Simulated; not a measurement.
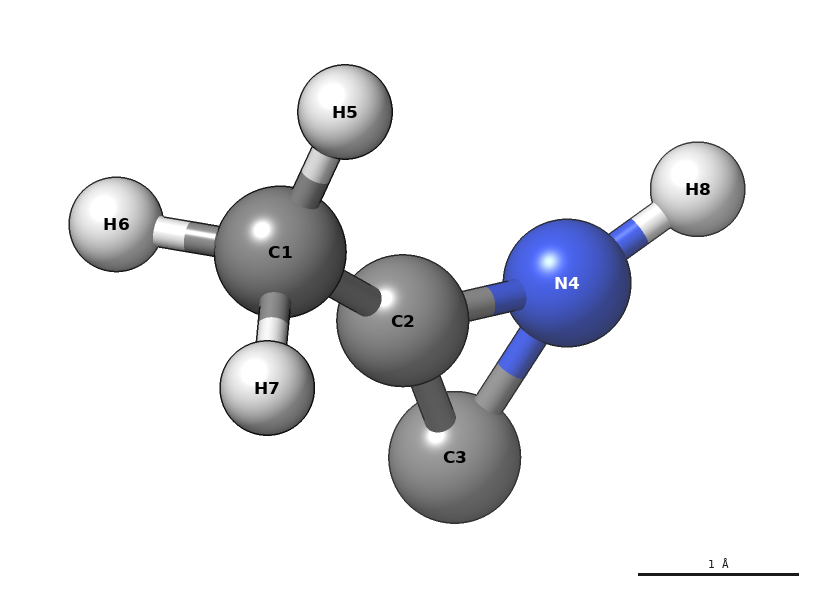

The view is orthographic, and the bar gives the scale. Charge +1, singlet. The computed structure is the end point of a PBE0-D4/def2-TZVP optimisation. No frequency run is at hand to confirm it as a minimum.

Reconstruct the coordinates (Å) as seen: x to the right, y up, z towards the viewer, origin at the mean of the atomic positions.

```xyz
8
C3H4N
C   -0.70   0.17   0.81
C    0.07  -0.27  -0.32
C    0.40  -1.12  -1.47
N    1.10  -0.03  -1.05
H   -0.29   1.04   1.31
H   -1.73   0.34   0.46
H   -0.78  -0.69   1.50
H    1.92   0.56  -1.24
```

Time and hardware: the PBE0-D4/def2-TZVP relaxation behind this (8 atoms in its input) took 15 s of wall time on 2 threads of Arm Neoverse V2. The host was shared with other jobs. The program was a development build.
